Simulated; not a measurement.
**C monolayer: from the cell to its phonons**

Aim: the phonons of C monolayer at a cell relaxed beforehand at this level. After the zone centre comes a 7×7×1 q mesh on a 21×21×1 k mesh.

Program: an electronic-structure code. Level of theory: DFT PBEsol, scalar-relativistic, plane waves, PAW. Results are calculated unless marked as measured.

**1. Set-up**

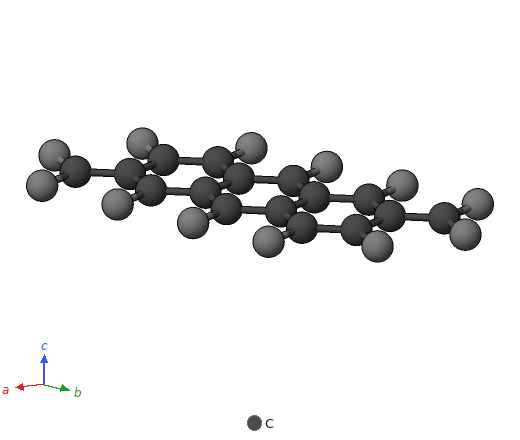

The starting structure, seen from a free direction (carbon dark grey). 2×4×1 cells are drawn. Some periodic images of atoms are drawn too.

The cell holds 2 atoms: 2 C. Cell: a = 2.459 Å, b = 2.459 Å, c = 23.800 Å, α = 90.0°, β = 90.0°, γ = 120.0°. Vacuum lies along c.

**2. Zone-centre response**

The cell comes from relaxations at this level that are not shown. The zone centre comes first: it holds the modes that light can see, as far as symmetry allows. No field response is asked, since the mesh shows no gap.

Contents of input.yaml:

```yaml
crystal:
  lattice:
    - [2.4588317752, 0.0, 0.0]
    - [-1.2294158876, 2.129410781, 0.0]
    - [0.0, 0.0, 23.8]
  atoms:
    - { symbol: C, position: [0.3333333333, 0.6666666667, 0.4201680672] }
    - { symbol: C, position: [0.6666666667, 0.3333333333, 0.4201680672] }
  periodic: [true, true, false]
kpoints:
  mp_grid: { grid: [21, 21, 1] }
hamiltonian:
  xc: pbesol
scf:
  occupations: { method: methfessel_paxton, width: 0.15 }
output:
  eigenvalues: true
phonons:
  method: dfpt
```

Run with:

```bash
$ dft run input.yaml --threads 8 --pin off --max-ram 14336MiB --backend cpu --events-out ev --progress --plain --runs-dir out
```

Numbers of over 12 decimals in the logs are rounded to 6 here.

What it wrote:

```text
Warning: crystal.symmetry: narrowed to the stabiliser of the run's FFT grids — unitary ops 24 → 12. A phonons.method: dfpt run fills in the rows of the dynamical matrix that it does not solve by its symmetry operations, which is exact only for operations that map its FFT grids onto themselves: filled in by any other, the frequencies could depend on the order in which like atoms are typed, or, by more than the grids' own error, on where the crystal sits among the grids' points. Excluded: 12 operations. The run can therefore solve more perturbations, solve them on more k-points, or both, and cost more. [rest of the remark cut]
Engine: dft, aarch64-unknown-linux-gnu
Pseudopotentials: kind: paw
Pseudopotential: C, paw, valence charge 4, recommended cutoff 420 eV (normal), C.paw
Functional definition: PBEsol
  exchange = pbesol_x
  correlation = pbesol_c
Crystal: 2 atoms, lattice volume = 124.614 Å³
Basis set: ecut = 420 eV, 2353 PW (Γ), exchange–correlation on 36×36×320 points (8 copies of the dense FFT grid, shifted against one another)
Bands: 8, of which v1, the nominal top of the filled ones, is band 4 counted from 1 (3 counted from 0)
Symmetry: 24 space group operations
k-points: 121 of 441 (irreducible under 2 space group operations, time reversal used)
Non-local potential: C, projectors of the file, l = 0: 2, l = 1: 2, l = 2: 1
PAW form: soft (Blöchl's): semilocal exchange-correlation on the pseudo side does not see the compensation charge
PAW frozen core: C, regenerated for the run's functional, and the local potential with it (the file was generated under x = pbe(κ = 0.804, μ = 0.219515), c = pbe(β = 0.066725))
PAW one-centre angular grid: C, 110 points (default); XC on 64 Gauss nodes
Initial density: superposition of atomic densities (neutral atoms: chi_scale 0, normalization atom), corrected by the library's trained network
Initial wavefunctions: pseudopotential atomic-orbital guess
Functional: x = pbesol(κ = 0.804, μ = 0.123457), c = pbesol(β = 0.046)
SCF iter   1: F=—  HF=-493.372146 eV  |F-HF|=—  |Δ(HF+E_count)|=         —  Δρ=1.62e-3  dr2=1.69e-3  ethr=1.77e-3  ⟨swp⟩=8.0  Hψ=9190  notcnv=0
preconditioner: auto → LDOS  [metal: Δε(μ)=0.000 eV  Ē_g=16.271 eV  σ=0.150 eV  W_gap=0.00  n_scr=12 (ndim 8)  ℏωp=9.4 eV  f_vac=0.813  D(μ)=0.10/eV (n_scr^D=2)  β→1.0]
SCF iter   2: F=—  HF=-493.373578 eV  |F-HF|=—  |Δ(HF+E_count)|=   1.43e-3  S|Δr|=    0.00e0  Δρ=1.74e-4  dr2=2.74e-5  ethr=2.12e-5  ⟨swp⟩=2.9  Hψ=3139  notcnv=0
SCF iter   3: F=—  HF=-493.373573 eV  |F-HF|=—  |Δ(HF+E_count)|=   4.92e-6  S|Δr|=    0.00e0  Δρ=2.02e-5  dr2=2.04e-7  ethr=3.42e-7  ⟨swp⟩=2.9  Hψ=1683  notcnv=0
SCF iter   4: F=—  HF=-493.373573 eV  |F-HF|=—  |Δ(HF+E_count)|=   1.86e-7  S|Δr|=    0.00e0  Δρ=4.61e-6  dr2=3.18e-8  ethr=2.55e-9  ⟨swp⟩=3.2  Hψ=1838  notcnv=0
SCF iter   5: F=—  HF=-493.373573 eV  |F-HF|=—  |Δ(HF+E_count)|=   3.50e-9  S|Δr|=    0.00e0  Δρ=4.22e-7  dr2=1.79e-10  ethr=3.97e-10  ⟨swp⟩=2.8  Hψ=1622  notcnv=0
SCF iter   6: F=-493.373573 eV  HF=-493.373573 eV  |F-HF|=1.82e-11  |Δ(HF+E_count)|=   1.02e-8  S|Δr|=    0.00e0  Δρ=7.09e-8  dr2=2.52e-12  ethr=1.00e-12  ⟨swp⟩=16.2  Hψ=9153  notcnv=0
SCF 1 converged in 6 iterations: F = -493.373573 eV  dr2 = 2.52e-12
  greatest PAW one-centre occupation: 0.672 electrons in one spin orbital (limit 2), on the C atom at site 1 (counted from 0), in its partial waves of l = 0
DFPT response loops at Γ: preconditioner auto → none (partly filled bands, converged f_vac=0.822); β = 0.50; Broyden in place of MSR1
SCF converged after 6 iterations
Stability not checked: this state was not tested for a lower state beside it, because cold or Methfessel-Paxton smearing, or corrected tetrahedra, fill the levels in a way that the test cannot read (fill_not_monotonic; see scf.lower_state_search)
Free energy (F): -493.373573 eV
Harris-Foulkes:  -493.373573 eV  (|F-HF|=1.82e-11)
Internal energy: -493.373189 eV  (E = F + TS)
E sigma→0 (E₀):  -493.373477 eV
Entropy (-TS):   -0.000384 eV (-0.192 meV/atom)
Fermi energy:    -4.307587 eV
Step filling:    the computed levels leave a gap of 0.0000 eV = 0.0 smearing widths at the electron count; against every level under it full and every level over it empty, smearing changes F+E_penalty+E_count by -0.384 meV and its σ→0 estimate by -0.288 meV
--- Per-component energies (eV) ---
  E_band       = -107.749668
  E_kinetic    = 181.647794
  E_local      = -6177.086783  (includes V_loc(G=0)·N_el)
  E_nonlocal   = 54.834692
  E_hartree    = 2982.492733
  E_xc         = -95.138914
  E_vxc        = -118.221452  (∫ρ·V_xc dr)
  E_paw        = -190.966508  (= ΣΔE_a)
  E_vpaw       = -13.909361  (= ΣTr[D̂ρ^β])
  E_aug_tail   = 0.000016  (compensation charges beyond the density's cutoff)
  E_ewald      = 2750.801580
  E_core_change = 0.042201  (= ΣΔE_core)
  E_smearing   = -0.000384  (= −TS)
  E_closure    = -0.000000  (closes the sum)
  Σ components = -493.373573   (vs F -493.373573, Δ=0.00e0)
--- Band table (eV; the first three rows and the last of 121) ---
  k-point 0: bands = ["-23.8605", "-12.0164", "-7.3121", "-7.3121", "-0.9288 (-0.9291°)", "-0.1556 (-0.1752°)", "0.4862", "0.7627"]
  k-point 1: bands = ["-23.8066", "-11.9517", "-7.5329", "-7.4301", "-0.8559 (-0.8562°)", "-0.0813 (-0.1009°)", "0.5609", "0.8372"]
  k-point 2: bands = ["-23.6453", "-11.7580", "-8.1530", "-7.7532", "-0.6369 (-0.6372°)", "0.1414 (0.1222°)", "0.7852", "1.0607"]
  k-point 120: bands = ["-19.9337", "-14.4527", "-12.9842", "-7.4897", "-0.9896", "4.5082 (4.5080°)", "5.2517", "6.0898"]
  ° read free of the cell's end (the report's vacuum.weakly_bound_levels)
--- Phonons (Γ-DFPT): 2 representative perturbations + reference, on 121 of 441 k-points (Σ response iterations 10) ---
  ASR residual: 9.610e-5 → 0.000e0 eV/Å²; symmetrization residual: 1.653e-6 eV/Å²
  The last average, over the group as it would stand without the narrowing to the FFT grids, took up to 6.617e-24 eV/Å² of the zone centre's force constants
  ASR residual per site (eV/Å²): 9.61e-5 9.61e-5
  Γ frequencies (cm⁻¹): 0.00 0.00 0.00 877.13 1526.76 1526.76
  non-analytic LO–TO correction: not included (Born effective charges unavailable; polar crystals: no LO–TO splitting at Γ)
```

The job ended after 6.3 s (8 threads of Arm Neoverse V1, shared host; peak memory 0.67 GiB; 38 s of CPU time).

Reading the cycles: dr2 is the Hartree energy of the density residual (eV), the measure of convergence; HF is the Harris–Foulkes estimate of the energy, which meets the free energy F at convergence.

Numbers from this step:

```
gap on the k-mesh                                       : 0 eV
sum-rule residual before enforcement                    : 9.61e-5 eV/Å²
point group                                             : 6/mmm
area per atom                                           : 2.618 Å²
highest optical mode at the zone centre (no LO-TO term) : 1527 cm⁻¹
lowest optical zone-centre mode                         : 877.1 cm⁻¹
```

Patterns of degenerate modes are one choice out of their space. Modes at Γ:

```tsv
mode	frequency (cm⁻¹)	symmetry
1	0.0	acoustic
2	0.0	acoustic
3	0.0	acoustic
4	877.1	B1g
5	1526.8	E2g
6	1526.8	E2g
```

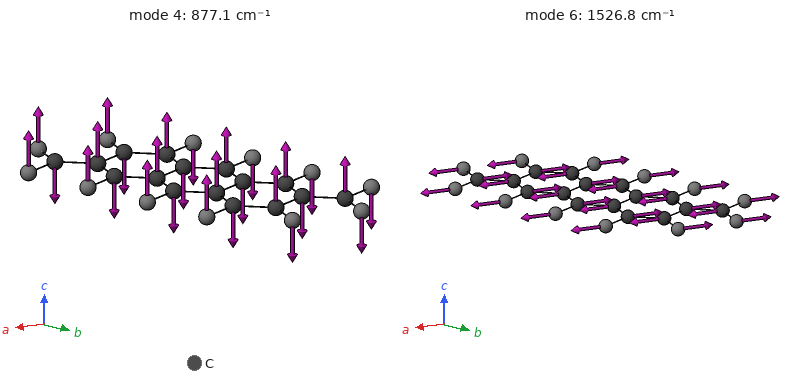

Displacement patterns of modes 4 and 6 at Γ; arrows are exaggerated. 2×4×1 cells are drawn. Some periodic images of atoms are drawn too.

Before it was imposed, the acoustic sum rule was missed by 9.6e-5 eV/Å². Small misses are needed for a sound result but don't prove that mesh and cutoff are converged. The lowest optical mode is real, 877 cm⁻¹.

**3. Response at finite wavevector**

Stability and thermal properties need the whole zone. Linear response on a 7×7×1 q mesh gives force constants as far as a supercell of that size would.

Changes to input.yaml since step 2:

```diff
@@ -19 +19,10 @@
   method: dfpt
+  qmesh: [7, 7, 1]
+  temperatures: { t_max: 1000, t_step: 50 }
+  qpath:
+    path:
+      - [0.0, 0.0, 0.0]
+      - [0.5, 0.0, 0.0]
+      - [0.33333333, 0.33333333, 0.0]
+      - [0.0, 0.0, 0.0]
+    npoints: 10
```

What it wrote:

```text
[...]
Crystal: 2 atoms, lattice volume = 124.614 Å³
Basis set: ecut = 420 eV, 2353 PW (Γ), exchange–correlation on 36×36×320 points (8 copies of the dense FFT grid, shifted against one another)
Bands: 8, of which v1, the nominal top of the filled ones, is band 4 counted from 1 (3 counted from 0)
[... 1 set-up line as in the run before ...]
k-points: 48 of 441 (irreducible under 12 space group operations)
[...]
SCF iter   1: F=—  HF=-493.372125 eV  |F-HF|=—  |Δ(HF+E_count)|=         —  Δρ=1.62e-3  dr2=1.70e-3  ethr=1.77e-3  ⟨swp⟩=7.8  Hψ=3614  notcnv=0
[...]
SCF iter   6: F=-493.373573 eV  HF=-493.373573 eV  |F-HF|=1.92e-11  |Δ(HF+E_count)|=   8.91e-9  S|Δr|=    0.00e0  Δρ=6.28e-8  dr2=1.89e-12  ethr=1.00e-12  ⟨swp⟩=15.8  Hψ=3579  notcnv=0
SCF 1 converged in 6 iterations: F = -493.373573 eV  dr2 = 1.89e-12
[...]
NSCF: frozen V_eff on 48 k-points
[...]
DFPT response loops at q = (0, 0, 0) (fractional): preconditioner auto → none (partly filled bands, converged f_vac=0.822); β = 0.50; Broyden in place of MSR1
[...]
SCF converged after 6 iterations
[...]
Free energy (F): -493.373573 eV
[...]
Internal energy: -493.373189 eV  (E = F + TS)
E sigma→0 (E₀):  -493.373477 eV
Entropy (-TS):   -0.000384 eV (-0.192 meV/atom)
Fermi energy:    -4.307586 eV
[...]
--- Band table (eV; the first three rows and the last of 48) ---
[...]
° read free of the cell's end (the report's vacuum.weakly_bound_levels)
--- Phonons (Γ-DFPT): 2 representative perturbations + reference (Σ response iterations 8) ---
  ASR residual: 8.872e-5 → 0.000e0 eV/Å²; symmetrization residual: 2.518e-13 eV/Å²
[...]
ASR residual per site (eV/Å²): 8.87e-5 8.87e-5
  Γ frequencies (cm⁻¹): 0.00 0.00 0.00 877.13 1526.75 1526.75
--- Phonons (arbitrary-q DFPT): 8 irreducible q on the 7×7×1 mesh ---
  q = [0.0000, 0.0000, 0.0000] (star 1, of the zone-centre solve; hermiticity 4.86e-15, symmetrization 4.42e-15, taken by the last average 2.76e-16): -0.00 0.00 0.00 877.13 1526.75 1526.75
  q = [0.0000, 0.1429, 0.0000] (star 6, 6 solved perturbations on 231 of 441 k-point pairs; hermiticity 3.15e-8, symmetrization 4.57e-9, taken by the last average 9.56e-9): 52.08 292.22 473.78 860.93 1540.83 1619.02
[...]
q = [0.1429, 0.1429, 0.0000] (star 6, 2 solved perturbations in 672 linear systems a pass and spin channel, the states on 441 of 441 k-point pairs; hermiticity 5.22e-8, symmetrization 1.33e-11, taken by the last average 8.02e-9): 149.67 518.62 749.06 823.45 1478.05 1596.43
[...]
sum rule: each row above includes the acoustic sum rule's correction from the zone centre's row sums; it moved no ω² by more than (1.42 cm⁻¹)²
  mesh force constants: q→R imaginary residual 0.00e0; ASR residual 8.872e-5 → 0.000e0 eV/Å²; symmetrization residual 4.974e-14 eV/Å²
  interpolated dispersion: 31 rows × 6 modes
  density of states and harmonic sums: on the 35×35×1 q-mesh, interpolated from the force constants of a 7×7×1 supercell (no non-analytic term)
  largest difference from the sums on the solved wave vectors: F 1.48e-2 eV, S 1.99e-5 and C_V 5.07e-6 eV/K
  zero-point energy: 0.342897 eV/cell   skipped modes (ω ≤ 0): 3   left out of the sums: 4.08e-4 of the cell's modes: C_V's classical limit lies that fraction below 3 k_B per atom; for a crystal, a wire or a layer, F and S can be off by more, and a phonons.interpolated_qmesh denser along its periods is the remedy for the sampling
```

Elapsed: 1.7 min, on 8 threads; peak memory 1.2 GiB; 13 min of CPU time.

This step gave:

```yaml
sum_rule_residual_before_enforcement: 8.87e-5 eV/Å²
lowest_frequency_on_the_path: 0 cm⁻¹
highest_frequency_on_the_path_or_at_a_solved_wavevector: 1625 cm⁻¹
mean_frequency: 922.6 cm⁻¹
lowest_mode_on_the_q_mesh_acoustic_modes_at_gamma_apart: 52.08 cm⁻¹
zero_point_energy_per_atom: 171.4 meV
heat_capacity_at_300_k: 8.685 J/(mol atoms K)
vibrational_entropy_at_300_k: 6.535 J/(mol atoms K)
```

Frequencies (cm⁻¹) solved at each irreducible wavevector; negative means imaginary. Frequencies by wavevector, by row:

```tsv
q in reciprocal lattice units	star	mode 1	mode 2	mode 3	mode 4	mode 5	mode 6
0 0 0	1	0	0	0	877.1	1527	1527
0 0.1429 0	6	52.1	292.2	473.8	860.9	1541	1619
0 0.2857 0	6	202.3	503.6	802.1	889.2	1469	1582
0 0.4286 0	6	409.5	606	678.9	1217	1420	1449
0.1429 0.1429 0	6	149.7	518.6	749.1	823.5	1478	1596
0.1429 0.2857 0	12	319	697.5	730.9	1048	1418	1496
0.1429 0.4286 0	6	471.1	614.8	751.6	1290	1327	1400
0.2857 0.2857 0	6	452.9	611.2	928.1	1157	1332	1353
```

Interpolated from a 7×7×1 q mesh. Phonon branches along the path, in cm⁻¹:

```tsv
point	branch 1	branch 2	branch 3	branch 4	branch 5	branch 6
Γ	0	0	0	877	1527	1527
M	471	617	630	1333	1356	1413
K	532	532	984	1223	1223	1328
Γ	0	0	0	877	1527	1527
```

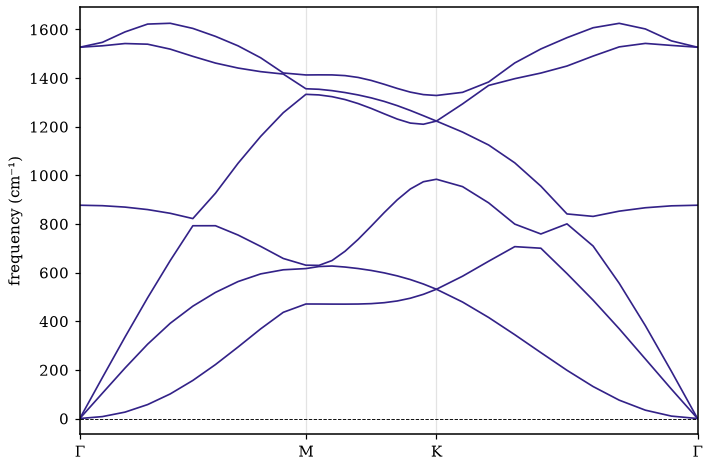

Phonon branches along the path.

The phonon density of states has structure finer than the step of the table below, so its rows give means over 100 cm⁻¹, whole bins alone (the curve runs from 10 to 1630 cm⁻¹). Peaks (cm⁻¹: height): 470.0: 0.00624, 630.0: 0.0083, 830.0: 0.00624, 1410.0: 0.0132, 1530.0: 0.00775, 1610.0: 0.00499.

Tetrahedra on a 35×35×1 mesh, mean over bins of 20 cm-1. Interpolated from a 7×7×1 q mesh. The phonon density of states by wavenumber; means over each step:

```tsv
wavenumber (cm⁻¹)	phonon density of states (1/cm⁻¹/cell)
100	0.00171
200	0.00209
300	0.00262
400	0.00367
500	0.00340
600	0.00539
700	0.00546
800	0.00543
900	0.00307
1000	0.00145
1100	0.00169
1200	0.00238
1300	0.00250
1400	0.00848
1500	0.00611
```

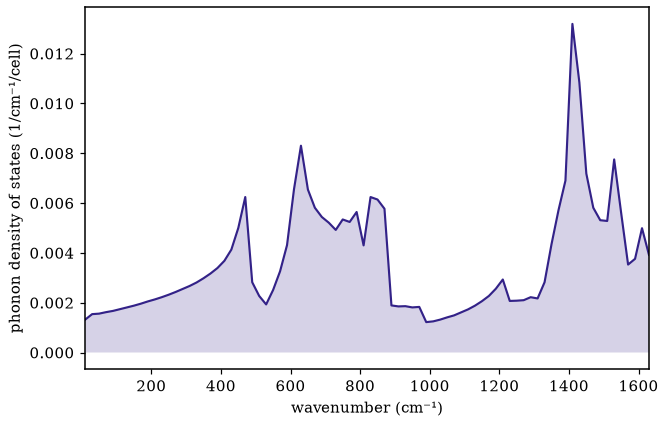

Phonon density of states, plotted against wavenumber.

Second derivatives of the energy by pair, one row for each kind of neighbour of each atom listed. Each entry sums the pair over the periodic images of the supercell that the q mesh stands for, and in a polar crystal it holds the long-range dipole part too. Force constants by pair, by row:

```tsv
atom	neighbour	distance (Å)	third of the trace (eV/Å²)	along the pair's line (eV/Å²)
C1	itself	0	46.93	–
C1	C	1.42	-14.27	-26.14
C1	C	2.459	-0.5398	-4.713
C1	C	2.839	-0.4492	0.9488
C1	C	3.756	0.2779	0.5177
C1	C	4.259	-0.2916	-0.6166
C1	C	4.918	0.0174	-0.17
C1	C	5.118	0.0683	0.2695
C1	C	5.678	0.1742	0.5264
C2	itself	0	46.93	–
C2	C	1.42	-14.27	-26.14
C2	C	2.459	-0.5398	-4.713
C2	C	2.839	-0.4492	0.9488
C2	C	3.756	0.2779	0.5177
C2	C	4.259	-0.2916	-0.6166
C2	C	4.918	0.0174	-0.17
C2	C	5.118	0.0683	0.2695
C2	C	5.678	0.1742	0.5264
```

Harmonic thermodynamic functions per atom, from the density of states. Interpolated from a 7×7×1 q mesh. Thermodynamic functions, by row:

```tsv
T (K)	F_vib (meV/atom)	S (J/mol-atom/K)	C_V (J/mol-atom/K)
0	171.4	0	0
100	170.7	1.522	1.885
200	168	3.774	5.144
300	162.7	6.535	8.685
400	154.4	9.481	11.86
500	143.1	12.42	14.5
600	128.7	15.26	16.57
700	111.5	17.93	18.16
800	91.61	20.45	19.39
900	69.19	22.79	20.33
1000	44.43	24.97	21.07
```

Symmetry leaves 8 wavevectors to solve. The lowest mode among them, the acoustic zeros apart, lies at q = (0, 0.143, 0) and is real, 52.1 cm⁻¹.

**4. Another isotope**

An isotope changes the mass and not the force constants, so no new electronic calculation is needed; the shifts show which modes move this element.

The same force constants with the mass of C changed from 12.011 to 13.003 u (phonopy, no LO-TO term). Both lists are sorted by frequency. Modes under 3 cm⁻¹ are left out. Isotope shifts, by row:

```tsv
q	rank	natural mass (cm⁻¹)	changed mass (cm⁻¹)
0 0 0	4	877.1	843
0 0 0	5	1527	1467
0 0 0	6	1527	1467
0 0.1429 0	1	52.08	50.06
0 0.1429 0	2	292.2	280.9
0 0.1429 0	3	473.8	455.4
0 0.1429 0	4	860.9	827.4
0 0.1429 0	5	1541	1481
0 0.1429 0	6	1619	1556
0 0.2857 0	1	202.3	194.4
0 0.2857 0	2	503.6	484
0 0.2857 0	3	802.1	770.9
0 0.2857 0	4	889.1	854.5
0 0.2857 0	5	1469	1412
0 0.2857 0	6	1581	1520
0 0.4286 0	1	409.5	393.6
0 0.4286 0	2	606	582.5
0 0.4286 0	3	678.9	652.5
0 0.4286 0	4	1217	1170
0 0.4286 0	5	1420	1365
0 0.4286 0	6	1449	1393
```

With one element every mode shifts by -3.89 %.

**5. Outcome**

```json
{"space group (within 0.01 Å)": "P6/mmm", "area per atom": "2.62 Å²", "electronic character": "no gap on this mesh", "highest optical mode at the zone centre (no LO-TO term)": "1527 cm⁻¹", "lowest optical zone-centre mode": "877 cm⁻¹", "lowest mode on the q mesh (acoustic modes at Γ apart)": "52.1 cm⁻¹", "highest frequency on the path or at a solved wavevector": "1625 cm⁻¹", "zero-point energy per atom": "171 meV", "heat capacity at 300 K": "8.69 J/(mol atoms K)", "vibrational entropy at 300 K": "6.54 J/(mol atoms K)", "imaginary modes on the 7×7×1 q mesh": "none"}
```

**Reading.** The structure is a minimum as far as tested: no mode is imaginary at the 8 irreducible wavevectors of the 7×7×1 mesh, and the softest away from the acoustic zeros lies at 52 cm⁻¹. The optical modes at Γ span 877 to 1527 cm⁻¹. With no gap, or one that is small against the smearing, the frequencies hang on the k mesh and the smearing, most of all near Kohn anomalies. In a sheet or slab the interpolated bending branch near Γ is rough, since the rotational sum rule isn't imposed. The starting cell was built on a prototype and not taken from a measurement. These are harmonic frequencies at zero temperature: anharmonic shifts, linewidths and thermal expansion are left out.

[Logs are printed without paths, hosts, clocks, repeated set-up lines and the standing remarks that a program may print on its own settings, such as how far it seeks lower states.]

[Hosts, paths, dates, database ids (printed as entryN), source tags and the programs' standing remarks are cut or masked in the printed files.]
